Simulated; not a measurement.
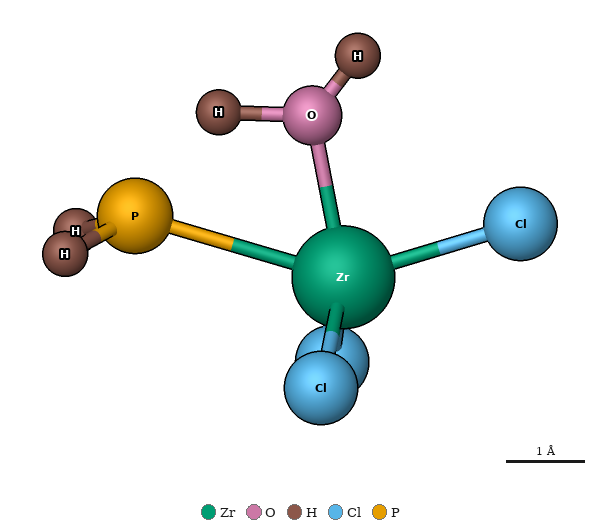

**Figure 1.** The input geometry (ball-and-stick view, seen on its broad side). Sticks mark near contacts. Bond lengths as drawn: Cl–Zr 2.36 to 2.40 Å, H–O 0.98 to 1.21 Å, H–P 1.43 Å, O–Zr 2.15 Å and P–Zr 2.81 Å.

**ZrPH4Cl3O: molecular dynamics (part 1 of 3)**

- system: ZrPH4Cl3O
- method: RKS BLYP-D4/def2-SVP

It belongs to a series of runs on one base structure; here: dynamics from the highest image of the converged band.

### Input file
```yaml
crystal:
  periodic: [false, false, false]
  atoms:
    - { symbol: Zr, position_ang: [0.027674, -0.263224, -0.205758] }
    - { symbol: O, position_ang: [0.035636, -0.247101, 1.940655] }
    - { symbol: H, position_ang: [-0.359103, 0.367366, 2.593659] }
    - { symbol: Cl, position_ang: [1.944767, 0.461481, -1.368243] }
    - { symbol: Cl, position_ang: [-1.315777, 1.708334, 0.040775] }
    - { symbol: Cl, position_ang: [-1.341226, -1.722131, -1.455221] }
    - { symbol: P, position_ang: [1.373506, -2.37107, 1.084258] }
    - { symbol: H, position_ang: [0.898255, -3.705623, 0.92216] }
    - { symbol: H, position_ang: [2.771378, -2.556342, 0.874005] }
    - { symbol: H, position_ang: [0.680691, -1.23559, 2.208209] }
basis:
  gaussian: { orbitals: def2-SVP }
hamiltonian:
  xc: blyp
  dispersion: d4
md:
  timestep: 0.5
  n_steps: 200
  ensemble: nve
  temperature: 100.0
  initial_velocities: maxwell_boltzmann
  seed: 2276
```

Run on 4 threads of Intel Xeon @ 2.80GHz (Skylake/Cascade Lake), 24 GiB of memory available, shared host.

Launch command:
```bash
dft run input.yaml --threads 4 --pin off --max-ram 5120MiB --backend cpu --events-out ev --progress --plain --runs-dir out
```

### What the program printed
```
Engine: dft, x86_64-unknown-linux-gnu
Functional definition: BLYP
  parameter beta = 0.0042
  parameter a = 0.04918
  parameter b = 0.132
  parameter c = 0.2533
  parameter d = 0.349
  exchange = b88_x(beta = beta)
  correlation = lyp_c(a = a, b = b, c = c, d = d)
1445 factors; their error is unknown
mean field evaluation 1: about -50232.1954 eV, gradient 5.7e1 eV
mean field evaluation 2: about -50161.7454 eV, gradient 1.8e2 eV
mean field evaluation 4: about -50237.1860 eV, gradient 2.0e1 eV
mean field evaluation 8: about -50238.2634 eV, gradient 2.3e-1 eV
mean field evaluation 16: about -50238.2086 eV, gradient 5.9e-4 eV
mean field -50238.20858514 eV, -1846.2201128232 hartree, gradient 4.9e-5 eV, S^2 0.000000; 0 other end points of the search recorded, 0 dependent functions left out
the calculation of the forces begins
reference -50238.20906469 eV, -1846.2201304462 hartree; 45, 45 occupied and 92, 92 virtual orbitals, 1445 factors
md step     0: t =     0.00 fs  T =   100.0 K  F+E_penalty+E_count = -50238.95261630 eV  E_kin = 0.103408 eV  conserved = -50238.84920830 eV  (30 SCF iters)
these checks for a lower state are left out or cut short: starts, cluster_reference, orbital_swaps, neighbouring_geometries, increment
1445 factors; their error is unknown
mean field -50238.20658536 eV, -1846.2200393326 hartree, gradient 1.1e-5 eV, S^2 0.000000; 0 other end points of the search recorded, 0 dependent functions left out
the calculation of the forces begins
reference -50238.20706498 eV, -1846.2200569582 hartree; 45, 45 occupied and 92, 92 virtual orbitals, 1445 factors
md step     1: t =     0.50 fs  T =    98.0 K  F+E_penalty+E_count = -50238.95050733 eV  E_kin = 0.101333 eV  conserved = -50238.84917397 eV  (32 SCF iters, 5 dispersion substeps)
[... from here on the SCF iterations and repeated set-up lines of each step are left out, up to the last step ...]
md step     2: t =     1.00 fs  T =    92.8 K  F+E_penalty+E_count = -50238.94506523 eV  E_kin = 0.095970 eV  conserved = -50238.84909558 eV  (33 SCF iters, 5 dispersion substeps)
md step     3: t =     1.50 fs  T =    85.6 K  F+E_penalty+E_count = -50238.93750055 eV  E_kin = 0.088503 eV  conserved = -50238.84899778 eV  (32 SCF iters, 5 dispersion substeps)
md step     4: t =     2.00 fs  T =    77.8 K  F+E_penalty+E_count = -50238.92933915 eV  E_kin = 0.080432 eV  conserved = -50238.84890715 eV  (32 SCF iters, 5 dispersion substeps)
md step     5: t =     2.50 fs  T =    70.7 K  F+E_penalty+E_count = -50238.92200329 eV  E_kin = 0.073158 eV  conserved = -50238.84884484 eV  (33 SCF iters, 5 dispersion substeps)
md step     6: t =     3.00 fs  T =    65.4 K  F+E_penalty+E_count = -50238.91647582 eV  E_kin = 0.067654 eV  conserved = -50238.84882197 eV  (32 SCF iters, 5 dispersion substeps)
md step     7: t =     3.50 fs  T =    62.2 K  F+E_penalty+E_count = -50238.91312409 eV  E_kin = 0.064286 eV  conserved = -50238.84883777 eV  (33 SCF iters, 5 dispersion substeps)
md step     8: t =     4.00 fs  T =    60.8 K  F+E_penalty+E_count = -50238.91171381 eV  E_kin = 0.062834 eV  conserved = -50238.84887994 eV  (32 SCF iters, 5 dispersion substeps)
md step     9: t =     4.50 fs  T =    60.6 K  F+E_penalty+E_count = -50238.91159696 eV  E_kin = 0.062667 eV  conserved = -50238.84893015 eV  (32 SCF iters, 5 dispersion substeps)
md step    10: t =     5.00 fs  T =    61.0 K  F+E_penalty+E_count = -50238.91199902 eV  E_kin = 0.063028 eV  conserved = -50238.84897097 eV  (32 SCF iters, 5 dispersion substeps)
md step    11: t =     5.50 fs  T =    61.2 K  F+E_penalty+E_count = -50238.91229226 eV  E_kin = 0.063300 eV  conserved = -50238.84899263 eV  (32 SCF iters, 5 dispersion substeps)
md step    12: t =     6.00 fs  T =    61.1 K  F+E_penalty+E_count = -50238.91214018 eV  E_kin = 0.063142 eV  conserved = -50238.84899841 eV  (32 SCF iters, 5 dispersion substeps)
md step    13: t =     6.50 fs  T =    60.4 K  F+E_penalty+E_count = -50238.91145107 eV  E_kin = 0.062451 eV  conserved = -50238.84900021 eV  (33 SCF iters, 5 dispersion substeps)
md step    14: t =     7.00 fs  T =    59.2 K  F+E_penalty+E_count = -50238.91020047 eV  E_kin = 0.061192 eV  conserved = -50238.84900866 eV  (32 SCF iters, 5 dispersion substeps)
md step    15: t =     7.50 fs  T =    57.3 K  F+E_penalty+E_count = -50238.90827410 eV  E_kin = 0.059251 eV  conserved = -50238.84902332 eV  (32 SCF iters, 5 dispersion substeps)
md step    16: t =     8.00 fs  T =    54.6 K  F+E_penalty+E_count = -50238.90547718 eV  E_kin = 0.056447 eV  conserved = -50238.84903015 eV  (32 SCF iters, 5 dispersion substeps)
md step    17: t =     8.50 fs  T =    51.0 K  F+E_penalty+E_count = -50238.90173597 eV  E_kin = 0.052723 eV  conserved = -50238.84901280 eV  (32 SCF iters, 5 dispersion substeps)
md step    18: t =     9.00 fs  T =    46.8 K  F+E_penalty+E_count = -50238.89735090 eV  E_kin = 0.048388 eV  conserved = -50238.84896270 eV  (32 SCF iters, 5 dispersion substeps)
md step    19: t =     9.50 fs  T =    42.8 K  F+E_penalty+E_count = -50238.89311955 eV  E_kin = 0.044231 eV  conserved = -50238.84888818 eV  (32 SCF iters, 5 dispersion substeps)
md step    20: t =    10.00 fs  T =    40.0 K  F+E_penalty+E_count = -50238.89020861 eV  E_kin = 0.041397 eV  conserved = -50238.84881175 eV  (32 SCF iters, 5 dispersion substeps)
md step    21: t =    10.50 fs  T =    39.7 K  F+E_penalty+E_count = -50238.88980905 eV  E_kin = 0.041049 eV  conserved = -50238.84876052 eV  (33 SCF iters, 5 dispersion substeps)
md step    22: t =    11.00 fs  T =    42.5 K  F+E_penalty+E_count = -50238.89271853 eV  E_kin = 0.043963 eV  conserved = -50238.84875507 eV  (32 SCF iters, 5 dispersion substeps)
md step    23: t =    11.50 fs  T =    48.6 K  F+E_penalty+E_count = -50238.89902205 eV  E_kin = 0.050221 eV  conserved = -50238.84880129 eV  (33 SCF iters, 5 dispersion substeps)
md step    24: t =    12.00 fs  T =    57.2 K  F+E_penalty+E_count = -50238.90799215 eV  E_kin = 0.059103 eV  conserved = -50238.84888954 eV  (32 SCF iters, 5 dispersion substeps)
md step    25: t =    12.50 fs  T =    67.0 K  F+E_penalty+E_count = -50238.91823792 eV  E_kin = 0.069241 eV  conserved = -50238.84899737 eV  (33 SCF iters, 5 dispersion substeps)
md step    26: t =    13.00 fs  T =    76.4 K  F+E_penalty+E_count = -50238.92805656 eV  E_kin = 0.078961 eV  conserved = -50238.84909605 eV  (32 SCF iters, 5 dispersion substeps)
md step    27: t =    13.50 fs  T =    83.9 K  F+E_penalty+E_count = -50238.93588686 eV  E_kin = 0.086728 eV  conserved = -50238.84915868 eV  (32 SCF iters, 5 dispersion substeps)
md step    28: t =    14.00 fs  T =    88.6 K  F+E_penalty+E_count = -50238.94073664 eV  E_kin = 0.091569 eV  conserved = -50238.84916730 eV  (32 SCF iters, 5 dispersion substeps)
md step    29: t =    14.50 fs  T =    90.3 K  F+E_penalty+E_count = -50238.94245827 eV  E_kin = 0.093337 eV  conserved = -50238.84912123 eV  (31 SCF iters, 5 dispersion substeps)
md step    30: t =    15.00 fs  T =    89.7 K  F+E_penalty+E_count = -50238.94176199 eV  E_kin = 0.092724 eV  conserved = -50238.84903806 eV  (31 SCF iters, 5 dispersion substeps)
md step    31: t =    15.50 fs  T =    88.0 K  F+E_penalty+E_count = -50238.93994017 eV  E_kin = 0.090991 eV  conserved = -50238.84894876 eV  (31 SCF iters, 5 dispersion substeps)
md step    32: t =    16.00 fs  T =    86.6 K  F+E_penalty+E_count = -50238.93838766 eV  E_kin = 0.089503 eV  conserved = -50238.84888472 eV  (31 SCF iters, 5 dispersion substeps)
md step    33: t =    16.50 fs  T =    86.3 K  F+E_penalty+E_count = -50238.93811710 eV  E_kin = 0.089253 eV  conserved = -50238.84886367 eV  (31 SCF iters, 5 dispersion substeps)
md step    34: t =    17.00 fs  T =    87.6 K  F+E_penalty+E_count = -50238.93948443 eV  E_kin = 0.090602 eV  conserved = -50238.84888224 eV  (31 SCF iters, 5 dispersion substeps)
md step    35: t =    17.50 fs  T =    90.2 K  F+E_penalty+E_count = -50238.94222994 eV  E_kin = 0.093308 eV  conserved = -50238.84892205 eV  (32 SCF iters, 5 dispersion substeps)
md step    36: t =    18.00 fs  T =    93.6 K  F+E_penalty+E_count = -50238.94575820 eV  E_kin = 0.096797 eV  conserved = -50238.84896113 eV  (32 SCF iters, 5 dispersion substeps)
md step    37: t =    18.50 fs  T =    97.2 K  F+E_penalty+E_count = -50238.94947334 eV  E_kin = 0.100488 eV  conserved = -50238.84898559 eV  (32 SCF iters, 5 dispersion substeps)
md step    38: t =    19.00 fs  T =   100.6 K  F+E_penalty+E_count = -50238.95299565 eV  E_kin = 0.104002 eV  conserved = -50238.84899396 eV  (31 SCF iters, 5 dispersion substeps)
md step    39: t =    19.50 fs  T =   103.7 K  F+E_penalty+E_count = -50238.95619137 eV  E_kin = 0.107198 eV  conserved = -50238.84899382 eV  (30 SCF iters, 5 dispersion substeps)
md step    40: t =    20.00 fs  T =   106.4 K  F+E_penalty+E_count = -50238.95905882 eV  E_kin = 0.110063 eV  conserved = -50238.84899619 eV  (31 SCF iters, 5 dispersion substeps)
md step    41: t =    20.50 fs  T =   108.8 K  F+E_penalty+E_count = -50238.96156505 eV  E_kin = 0.112557 eV  conserved = -50238.84900793 eV  (32 SCF iters, 5 dispersion substeps)
md step    42: t =    21.00 fs  T =   110.7 K  F+E_penalty+E_count = -50238.96353565 eV  E_kin = 0.114507 eV  conserved = -50238.84902906 eV  (32 SCF iters, 5 dispersion substeps)
md step    43: t =    21.50 fs  T =   111.8 K  F+E_penalty+E_count = -50238.96465619 eV  E_kin = 0.115605 eV  conserved = -50238.84905127 eV  (32 SCF iters, 5 dispersion substeps)
md step    44: t =    22.00 fs  T =   111.7 K  F+E_penalty+E_count = -50238.96460198 eV  E_kin = 0.115541 eV  conserved = -50238.84906068 eV  (31 SCF iters, 5 dispersion substeps)
md step    45: t =    22.50 fs  T =   110.4 K  F+E_penalty+E_count = -50238.96325550 eV  E_kin = 0.114213 eV  conserved = -50238.84904277 eV  (31 SCF iters, 5 dispersion substeps)
md step    46: t =    23.00 fs  T =   108.2 K  F+E_penalty+E_count = -50238.96092693 eV  E_kin = 0.111937 eV  conserved = -50238.84899025 eV  (32 SCF iters, 5 dispersion substeps)
md step    47: t =    23.50 fs  T =   105.9 K  F+E_penalty+E_count = -50238.95846119 eV  E_kin = 0.109552 eV  conserved = -50238.84890947 eV  (31 SCF iters, 5 dispersion substeps)
md step    48: t =    24.00 fs  T =   104.7 K  F+E_penalty+E_count = -50238.95713220 eV  E_kin = 0.108310 eV  conserved = -50238.84882238 eV  (32 SCF iters, 5 dispersion substeps)
md step    49: t =    24.50 fs  T =   105.9 K  F+E_penalty+E_count = -50238.95829859 eV  E_kin = 0.109538 eV  conserved = -50238.84876042 eV  (31 SCF iters, 5 dispersion substeps)
md step    50: t =    25.00 fs  T =   110.4 K  F+E_penalty+E_count = -50238.96291955 eV  E_kin = 0.114169 eV  conserved = -50238.84875089 eV  (32 SCF iters, 5 dispersion substeps)
md step    51: t =    25.50 fs  T =   118.3 K  F+E_penalty+E_count = -50238.97113887 eV  E_kin = 0.122336 eV  conserved = -50238.84880275 eV  (31 SCF iters, 5 dispersion substeps)
md step    52: t =    26.00 fs  T =   128.9 K  F+E_penalty+E_count = -50238.98215168 eV  E_kin = 0.133251 eV  conserved = -50238.84890052 eV  (31 SCF iters, 5 dispersion substeps)
md step    53: t =    26.50 fs  T =   140.6 K  F+E_penalty+E_count = -50238.99444034 eV  E_kin = 0.145428 eV  conserved = -50238.84901185 eV  (32 SCF iters, 5 dispersion substeps)
md step    54: t =    27.00 fs  T =   152.0 K  F+E_penalty+E_count = -50239.00627184 eV  E_kin = 0.157169 eV  conserved = -50238.84910262 eV  (31 SCF iters, 5 dispersion substeps)
md step    55: t =    27.50 fs  T =   161.6 K  F+E_penalty+E_count = -50239.01622795 eV  E_kin = 0.167077 eV  conserved = -50238.84915046 eV  (32 SCF iters, 5 dispersion substeps)
md step    56: t =    28.00 fs  T =   168.7 K  F+E_penalty+E_count = -50239.02355918 eV  E_kin = 0.174409 eV  conserved = -50238.84915043 eV  (32 SCF iters, 5 dispersion substeps)
md step    57: t =    28.50 fs  T =   173.3 K  F+E_penalty+E_count = -50239.02827217 eV  E_kin = 0.179161 eV  conserved = -50238.84911165 eV  (31 SCF iters, 5 dispersion substeps)
md step    58: t =    29.00 fs  T =   175.9 K  F+E_penalty+E_count = -50239.03098872 eV  E_kin = 0.181937 eV  conserved = -50238.84905129 eV  (32 SCF iters, 5 dispersion substeps)
md step    59: t =    29.50 fs  T =   177.6 K  F+E_penalty+E_count = -50239.03267637 eV  E_kin = 0.183688 eV  conserved = -50238.84898799 eV  (33 SCF iters, 5 dispersion substeps)
md step    60: t =    30.00 fs  T =   179.3 K  F+E_penalty+E_count = -50239.03435437 eV  E_kin = 0.185418 eV  conserved = -50238.84893671 eV  (32 SCF iters, 5 dispersion substeps)
md step    61: t =    30.50 fs  T =   181.8 K  F+E_penalty+E_count = -50239.03685209 eV  E_kin = 0.187946 eV  conserved = -50238.84890638 eV  (32 SCF iters, 5 dispersion substeps)
md step    62: t =    31.00 fs  T =   185.4 K  F+E_penalty+E_count = -50239.04066404 eV  E_kin = 0.191765 eV  conserved = -50238.84889886 eV  (32 SCF iters, 5 dispersion substeps)
md step    63: t =    31.50 fs  T =   190.5 K  F+E_penalty+E_count = -50239.04592232 eV  E_kin = 0.197013 eV  conserved = -50238.84890892 eV  (32 SCF iters, 5 dispersion substeps)
md step    64: t =    32.00 fs  T =   196.8 K  F+E_penalty+E_count = -50239.05248141 eV  E_kin = 0.203555 eV  conserved = -50238.84892628 eV  (32 SCF iters, 5 dispersion substeps)
md step    65: t =    32.50 fs  T =   204.2 K  F+E_penalty+E_count = -50239.06007323 eV  E_kin = 0.211131 eV  conserved = -50238.84894223 eV  (32 SCF iters, 5 dispersion substeps)
md step    66: t =    33.00 fs  T =   212.3 K  F+E_penalty+E_count = -50239.06844242 eV  E_kin = 0.219488 eV  conserved = -50238.84895456 eV  (32 SCF iters, 5 dispersion substeps)
md step    67: t =    33.50 fs  T =   220.9 K  F+E_penalty+E_count = -50239.07737397 eV  E_kin = 0.228403 eV  conserved = -50238.84897068 eV  (31 SCF iters, 5 dispersion substeps)
md step    68: t =    34.00 fs  T =   229.7 K  F+E_penalty+E_count = -50239.08658032 eV  E_kin = 0.237578 eV  conserved = -50238.84900186 eV  (32 SCF iters, 5 dispersion substeps)
md step    69: t =    34.50 fs  T =   238.4 K  F+E_penalty+E_count = -50239.09553437 eV  E_kin = 0.246482 eV  conserved = -50238.84905249 eV  (31 SCF iters, 5 dispersion substeps)
md step    70: t =    35.00 fs  T =   245.9 K  F+E_penalty+E_count = -50239.10341050 eV  E_kin = 0.254298 eV  conserved = -50238.84911247 eV  (32 SCF iters, 5 dispersion substeps)
md step    71: t =    35.50 fs  T =   251.5 K  F+E_penalty+E_count = -50239.10924791 eV  E_kin = 0.260089 eV  conserved = -50238.84915854 eV  (32 SCF iters, 5 dispersion substeps)
md step    72: t =    36.00 fs  T =   254.5 K  F+E_penalty+E_count = -50239.11230194 eV  E_kin = 0.263135 eV  conserved = -50238.84916719 eV  (32 SCF iters, 5 dispersion substeps)
md step    73: t =    36.50 fs  T =   254.6 K  F+E_penalty+E_count = -50239.11240195 eV  E_kin = 0.263274 eV  conserved = -50238.84912770 eV  (32 SCF iters, 5 dispersion substeps)
md step    74: t =    37.00 fs  T =   252.5 K  F+E_penalty+E_count = -50239.11012013 eV  E_kin = 0.261073 eV  conserved = -50238.84904755 eV  (31 SCF iters, 5 dispersion substeps)
md step    75: t =    37.50 fs  T =   249.2 K  F+E_penalty+E_count = -50239.10665984 eV  E_kin = 0.257710 eV  conserved = -50238.84894957 eV  (31 SCF iters, 5 dispersion substeps)
md step    76: t =    38.00 fs  T =   246.2 K  F+E_penalty+E_count = -50239.10350526 eV  E_kin = 0.254642 eV  conserved = -50238.84886317 eV  (32 SCF iters, 5 dispersion substeps)
md step    77: t =    38.50 fs  T =   244.8 K  F+E_penalty+E_count = -50239.10196666 eV  E_kin = 0.253152 eV  conserved = -50238.84881460 eV  (32 SCF iters, 5 dispersion substeps)
md step    78: t =    39.00 fs  T =   245.6 K  F+E_penalty+E_count = -50239.10277569 eV  E_kin = 0.253958 eV  conserved = -50238.84881800 eV  (32 SCF iters, 5 dispersion substeps)
md step    79: t =    39.50 fs  T =   248.5 K  F+E_penalty+E_count = -50239.10586212 eV  E_kin = 0.256990 eV  conserved = -50238.84887215 eV  (32 SCF iters, 5 dispersion substeps)
md step    80: t =    40.00 fs  T =   252.8 K  F+E_penalty+E_count = -50239.11037913 eV  E_kin = 0.261419 eV  conserved = -50238.84895966 eV  (33 SCF iters, 5 dispersion substeps)
md step    81: t =    40.50 fs  T =   257.2 K  F+E_penalty+E_count = -50239.11497749 eV  E_kin = 0.265926 eV  conserved = -50238.84905138 eV  (32 SCF iters, 5 dispersion substeps)
md step    82: t =    41.00 fs  T =   260.3 K  F+E_penalty+E_count = -50239.11825078 eV  E_kin = 0.269133 eV  conserved = -50238.84911801 eV  (31 SCF iters, 5 dispersion substeps)
md step    83: t =    41.50 fs  T =   261.2 K  F+E_penalty+E_count = -50239.11919711 eV  E_kin = 0.270059 eV  conserved = -50238.84913832 eV  (31 SCF iters, 5 dispersion substeps)
md step    84: t =    42.00 fs  T =   259.6 K  F+E_penalty+E_count = -50239.11753339 eV  E_kin = 0.268423 eV  conserved = -50238.84911035 eV  (31 SCF iters, 5 dispersion substeps)
md step    85: t =    42.50 fs  T =   255.9 K  F+E_penalty+E_count = -50239.11371938 eV  E_kin = 0.264667 eV  conserved = -50238.84905219 eV  (32 SCF iters, 5 dispersion substeps)
```

The BLYP-D4/def2-SVP dynamics run behind this (10 atoms in its input) took 5.9 min of wall time on 4 threads of Intel Xeon at 2.8 GHz (Skylake/Cascade Lake). The machine was shared with other jobs. The program was a development build.
